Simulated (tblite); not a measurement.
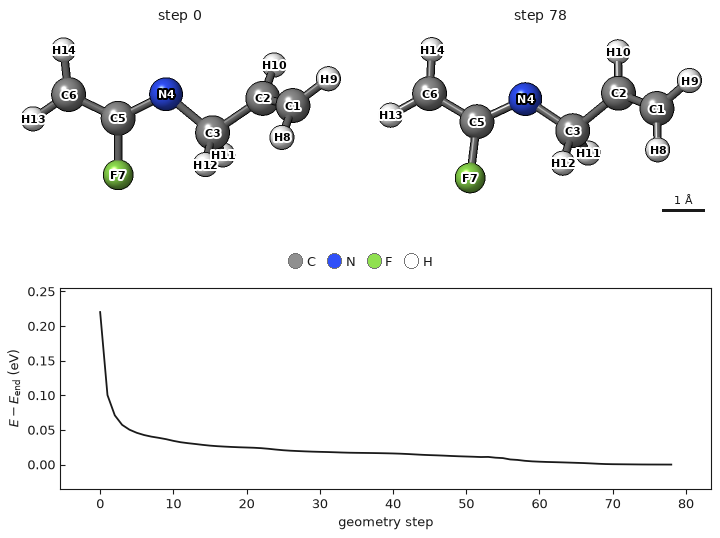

First and last geometry of a relaxation of C5H7FN (multiplicity 2), with the history of the run. Style: ball-and-stick. Shown at a tilt.

The calculation used GFN2-xTB geometry optimisation, gas phase (tblite 0.8.0). 

Question: What do the curves and the structures tell?

Answer: It converged. After 78 geometry steps the energy has fallen by 0.220 eV. The atom that moves furthest after the best rigid fit is H10 (0.66 Å). By element the largest moves are H 0.66 Å, F 0.51 Å, N 0.25 Å, C 0.21 Å. Near-neighbour distances that change, for instance: N4–C5 1.341 → 1.285 Å, C5–C6 1.332 → 1.372 Å, C3–N4 1.452 → 1.418 Å, C2–H10 1.102 → 1.080 Å. Bond angles that change, for instance: C3–N4–C5 114.1° → 121.8°, N4–C3–H11 113.9° → 107.7°, C2–C3–N4 106.8° → 110.8°. Among other motions, groups turn about C2–C3 by about 30°, C3–N4 by about 20°.

Time and hardware: the GFN2-xTB geometry optimisation behind this (14 atoms in its input) needed 0.37 s on one thread of Arm Neoverse V1, with a peak memory of 0.18 GiB. The host was shared with other jobs, which can slow a run.
